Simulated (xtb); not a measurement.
## CH₄FO₂Si: property calculation

System: CH₄FO₂Si, multiplicity 2.
Method: GFN1-xTB (xtb 6.7.1 later snapshot).

The geometry comes from this level: GFN2-xTB.

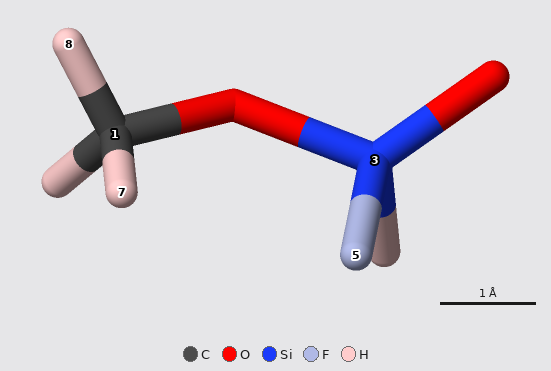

Figure 1. The structure as given in the input (stick view, seen at a tilt; atoms are numbered from 1 in the order of the input).

Summary

- outcome: converged
- electrons treated: 31
- total energy: −20.787313 hartree
- dispersion energy: −0.002366 hartree
- basis functions: 34
- dipole moment: 5.87 D
- hardware: 1 thread of Arm Neoverse V2, 128 GiB of memory available, shared host
- wall time: 1 s
- peak memory: 0.072 GiB

Input file (struc.xyz)
```
9

C      0.432290     1.070700     0.771690
O      0.048410    -0.251740     0.634780
Si    -0.540890    -1.096520    -0.628710
O     -1.515380    -2.252870    -0.435640
F     -0.763160     0.000570    -1.788860
H      1.517550     1.130590     0.897810
H      0.118220     1.684800    -0.074710
H     -0.037520     1.460660     1.682000
H      0.740480    -1.746190    -1.058360
```

Launched with:
```bash
xtb struc.xyz --gfn 1 --esp --uhf 1 > struc.out
```

Log
```
* xtb version 6.7.1
   ID    Z sym.   atoms
    1    6 C      1
    2    8 O      2, 4
    3   14 Si     3
    4    9 F      5
    5    1 H      6-9

           -------------------------------------------------
          |                Calculation Setup                |
           -------------------------------------------------

          program call               : xtb struc.xyz --gfn 1 --esp --uhf 1
          coordinate file            : struc.xyz
          omp threads                :                     1

           -------------------------------------------------
          |                 G F N 1 - x T B                 |
           -------------------------------------------------

      * Hamiltonian:
        H0-scaling (s, p, d)           1.850000    2.250000    2.000000
        zeta-weighting                 0.000000
      * Dispersion:
        s8                             2.400000
        a1                             0.630000
        a2                             5.000000
        s9                             0.000000
      * Repulsion:
        kExp                           1.500000
        rExp                           1.000000
      * Coulomb:
        alpha                          2.000000
        third order                    atomic
        anisotropic                    false
      * Halogen bond correction:
        rad-scale                      1.300000
        damping                        0.440000

          ...................................................
          :                      SETUP                      :
          :.................................................:
          :  # basis functions                  34          :
          :  # atomic orbitals                  33          :
          :  # shells                           19          :
          :  # electrons                        31          :
          :  # halogen bonds                     0          :
          :  max. iterations                   250          :
          :  Hamiltonian                  GFN1-xTB          :
          :  restarted?                      false          :
          :  GBSA solvation                  false          :
          :  PC potential                    false          :
          :  electronic temp.          300.0000000     K    :
          :  accuracy                    1.0000000          :
          :  -> integral cutoff          0.2500000E+02      :
          :  -> integral neglect         0.1000000E-07      :
          :  -> SCF convergence          0.1000000E-05 Eh   :
          :  -> wf. convergence          0.2000000E-04 e    :
          :  Broyden damping             0.4000000          :
          :  net charge                          0          :
          :  unpaired electrons                  1          :
          ...................................................

 iter      E             dE          RMSdq      gap      omega  full diag
   1    -20.8740454 -0.208740E+02  0.793E+00    8.46       0.0  T
   2    -20.8898748 -0.158294E-01  0.474E+00    7.49       1.0  T
   3    -20.8010991  0.887757E-01  0.274E+00    8.40       1.0  T
   4    -20.9087722 -0.107673E+00  0.639E-01    7.96       1.0  T
   5    -20.9122816 -0.350936E-02  0.189E-01    8.13       1.0  T
   6    -20.9125088 -0.227195E-03  0.979E-02    8.11       1.0  T
   7    -20.9126690 -0.160201E-03  0.346E-02    8.13       1.0  T
   8    -20.9126733 -0.432151E-05  0.886E-03    8.13       3.8  T
   9    -20.9126734 -0.133475E-06  0.264E-03    8.13      12.6  T
  10    -20.9126735 -0.534488E-07  0.168E-03    8.13      19.9  T
  11    -20.9126735 -0.335574E-07  0.402E-04    8.13      82.8  T
  12    -20.9126735 -0.139097E-08  0.214E-04    8.13     156.1  T
  13    -20.9126735 -0.576577E-09  0.989E-06    8.13    3372.0  T
  14    -20.9126735 -0.579092E-12  0.662E-06    8.13    5031.7  T

   *** convergence criteria satisfied after 14 iterations ***

         #    Occupation            Energy/Eh            Energy/eV
      -------------------------------------------------------------
         1        2.0000           -0.8249130             -22.4470
       ...           ...                  ...                  ...
        10        2.0000           -0.5325692             -14.4919
        11        2.0000           -0.5255386             -14.3006
        12        2.0000           -0.5137079             -13.9787
        13        2.0000           -0.5003272             -13.6146
        14        2.0000           -0.4958189             -13.4919
        15        2.0000           -0.4927644             -13.4088
        16        1.0000           -0.4580725             -12.4648 (HOMO)
        17                         -0.1593615              -4.3364 (LUMO)
        18                         -0.1183935              -3.2217
        19                         -0.0926149              -2.5202
        20                         -0.0859571              -2.3390
        21                         -0.0675580              -1.8383
       ...                                ...                  ...
        33                          1.4859716              40.4353
      -------------------------------------------------------------
                  HL-Gap            0.2987110 Eh            8.1283 eV
             Fermi-level           -0.3920583 Eh          -10.6684 eV

 SCC (total)                   0 d,  0 h,  0 min,  0.006 sec
 SCC setup                      ...        0 min,  0.000 sec (  1.026%)
 Dispersion                     ...        0 min,  0.000 sec (  0.486%)
 classical contributions        ...        0 min,  0.000 sec (  0.101%)
 integral evaluation            ...        0 min,  0.001 sec ( 20.669%)
 iterations                     ...        0 min,  0.002 sec ( 41.876%)
 molecular gradient             ...        0 min,  0.002 sec ( 34.207%)
 printout                       ...        0 min,  0.000 sec (  1.451%)

         :::::::::::::::::::::::::::::::::::::::::::::::::::::
         ::                     SUMMARY                     ::
         :::::::::::::::::::::::::::::::::::::::::::::::::::::
         :: total energy             -20.787313048211 Eh    ::
         :: gradient norm              0.023165128820 Eh/a0 ::
         :: HOMO-LUMO gap              8.128340417240 eV    ::
         ::.................................................::
         :: SCC energy               -20.912673526086 Eh    ::
         :: -> electrostatic           0.079767444116 Eh    ::
         :: repulsion energy           0.127726072763 Eh    ::
         :: dispersion energy         -0.002365594888 Eh    ::
         :: halogen bond corr.         0.000000000000 Eh    ::
         :: add. restraining           0.000000000000 Eh    ::
         :: total charge               0.000000000476 e     ::
         :::::::::::::::::::::::::::::::::::::::::::::::::::::

           -------------------------------------------------
          |                Property Printout                |
           -------------------------------------------------

    * Orbital Energies and Occupations

         #    Occupation            Energy/Eh            Energy/eV
      -------------------------------------------------------------
         1        2.0000           -0.8249130             -22.4470
       ...           ...                  ...                  ...
         4        2.0000           -0.6855858             -18.6557
         5        2.0000           -0.6196546             -16.8617
         6        2.0000           -0.6078032             -16.5392
         7        2.0000           -0.6007943             -16.3484
         8        2.0000           -0.5625286             -15.3072
         9        2.0000           -0.5404794             -14.7072
        10        2.0000           -0.5325692             -14.4919
        11        2.0000           -0.5255386             -14.3006
        12        2.0000           -0.5137079             -13.9787
        13        2.0000           -0.5003272             -13.6146
        14        2.0000           -0.4958189             -13.4919
        15        2.0000           -0.4927644             -13.4088
        16        1.0000           -0.4580725             -12.4648 (HOMO)
        17                         -0.1593615              -4.3364 (LUMO)
        18                         -0.1183935              -3.2217
        19                         -0.0926149              -2.5202
        20                         -0.0859571              -2.3390
        21                         -0.0675580              -1.8383
        22                         -0.0439013              -1.1946
        23                          0.0233721               0.6360
        24                          0.0753003               2.0490
        25                          0.1509608               4.1079
        26                          0.2107233               5.7341
        27                          0.2450133               6.6672
       ...                                ...                  ...
        33                          1.4859716              40.4353
      -------------------------------------------------------------
                  HL-Gap            0.2987110 Eh            8.1283 eV
             Fermi-level           -0.3920583 Eh          -10.6684 eV

  Mulliken/CM5 charges         n(s)   n(p)   n(d)
     1      0.18602  0.07206   0.969  2.845  0.000
     2     -0.36734 -0.43377   1.646  4.721  0.000
     3      0.58005  0.47761   0.859  1.340  1.221
     4     -0.42076 -0.42838   1.695  4.726  0.000
     5     -0.24824 -0.22836   1.772  5.477  0.000
     6      0.03095  0.09074   0.969  0.000  0.000
     7      0.04168  0.10370   0.958  0.000  0.000
     8      0.05212  0.11229   0.948  0.000  0.000
     9      0.14552  0.23410   0.854  0.000  0.000

Wiberg/Mayer (AO) data.
largest (>0.10) Wiberg bond orders for each atom

 ---------------------------------------------------------------------------
     #   Z sym  total        # sym  WBO       # sym  WBO       # sym  WBO
 ---------------------------------------------------------------------------
     1   6      3.910 --     7      0.977     6      0.973     2      0.949
                             8      0.942
     2   8      2.388 --     3      1.246     1      0.949
     3  14      5.105 --     4      2.013     2      1.246     5      1.176
                             9      0.622
     4   8      2.297 --     3      2.013     9      0.124
     5   9      1.288 --     3      1.176
     6   1      1.012 --     1      0.973
     7   1      1.008 --     1      0.977
     8   1      1.011 --     1      0.942
     9   1      0.870 --     3      0.622     4      0.124
 ---------------------------------------------------------------------------

Topologies differ in total number of bonds
Writing topology from bond orders to xtbtopo.mol

 dipole moment from electron density (au)
     X       Y       Z
   1.6825   1.5671   0.2330  total (Debye):    5.874

 ESP plotting routine
 writing <xtb_esp.dat> and <xtb_esp_profile.dat>
 generated          285  surface points
 computing CAO density maxtrix ...
 computing primitive pair data ...
 number of prim pairs       12196
         285  points read.
 computing ESP ...
maximum/minimum/av ESP value :    0.072109   -0.100223    0.010855

           -------------------------------------------------
          | TOTAL ENERGY              -20.787313048211 Eh   |
          | GRADIENT NORM               0.023165128820 Eh/α |
          | HOMO-LUMO GAP               8.128340417240 eV   |
           -------------------------------------------------

------------------------------------------------------------------------
------------------------------------------------------------------------
 total:
 *  cpu-time:     0 d,  0 h,  0 min,  0.989 sec
 * ratio c/w:     1.000 speedup
 SCF:
 *  cpu-time:     0 d,  0 h,  0 min,  0.006 sec
 * ratio c/w:     1.000 speedup
```

Standard error
```
normal termination of xtb
```

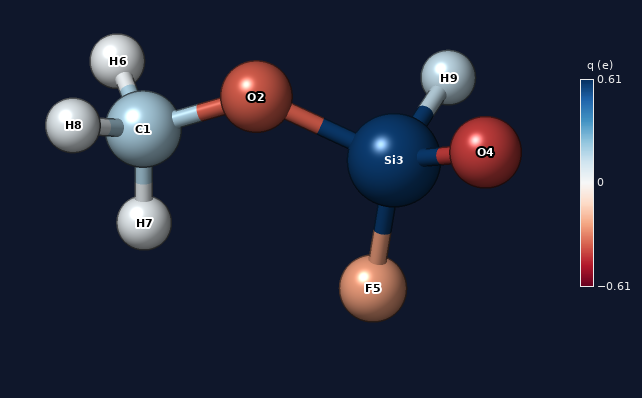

Figure 2. Mulliken charges, as the colour of each atom (ball-and-stick view, seen at a tilt; atoms are numbered from 1 in the order of the input). By element: C +0.19, O −0.42 to −0.37, Si +0.58, F −0.25 and H +0.03 to +0.15 e.
